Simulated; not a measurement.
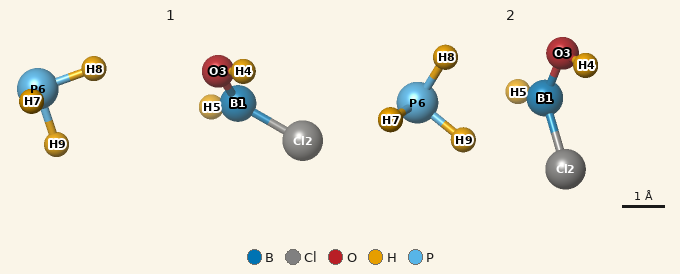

Two geometries of BPH5OCl, drawn at one scale. One is the start of a relaxation, the other its converged end. A ball-and-stick model, seen at a tilt.

These are results of RKS revPBE/6-31G* in the program, not measurements. (no spin polarisation; force threshold 0.03 eV/Å; at most 50 steps)

### Which of the two is the end point?

Structure 1 is the relaxed one. The run was meant to prepare an end point of a later path (reaction) calculation, from a guessed geometry; whether the relaxed structure still is that end point isn't judged here. The energy falls by 27.8 kJ/mol in 30 accepted moves (37 points after the start). The largest force component goes from 0.67 to 0.017 eV/Å. The line search rejected the trial steps at points 4, 12, 14, 17, 30, 32, 34 of the run, counted from 0. The forces were under the threshold at step 28 (counted from 0), but the run went on from there. The atom that moves furthest after the best rigid fit is Cl2 (2.05 Å). Largest moves by element: Cl 2.05 Å, H 1.60 Å, P 1.09 Å, B 0.84 Å, O 0.45 Å. Some distances before and after: B1–Cl2 1.839 → 1.790 Å, B1–O3 1.354 → 1.360 Å, P6–H8 1.431 → 1.436 Å. The run took 2.7 min on 1 thread of Arm Neoverse N1 (shared host), peak memory 0.15 GiB.

Limits of the set-up: the start holds two separate molecules, 2.4 Å apart at their closest, whose relative position is a soft coordinate and is computed without a dispersion correction.
